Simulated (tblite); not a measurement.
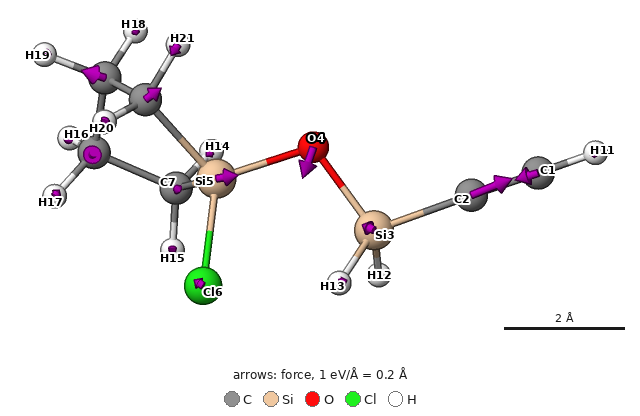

Starting geometry of C6H11ClOSi2 with the computed forces as purple arrows. A ball-and-stick model, seen from a free direction.

Theory: GFN2-xTB geometry optimisation, gas phase in tblite 0.8.0. 

### Is this structure relaxed? If not, where do the atoms go?

It isn't relaxed: the largest force vector, on a C atom, is 3.97 eV/Å. The final displacements have little in common with the starting forces (cosine between the two patterns 0.15). Over 159 geometry steps the energy falls by 1.231 eV. An H atom moves most after the best rigid fit: 3.10 Å. Largest moves by element: H 3.10 Å, C 2.19 Å, O 1.88 Å, Cl 1.05 Å, Si 0.88 Å. Near-neighbour distances that change, for instance: Cl–Si 3.120 → 4.214 Å, Si–Si 2.795 → 3.171 Å, O–Si 1.738 → 1.634 Å, O–Si 1.713 → 1.618 Å. Bond angles that change, for instance: Si–O–Si 108.2° → 154.4°, H–Si–H 107.6° → 116.3°, O–Si–H 110.3° → 103.3°. Among other motions, torsion angles change about O–Si by about 125°, O–Si by about 120°. The run took 3.4 s on 1 thread of Arm Neoverse N1, with other jobs on the host.
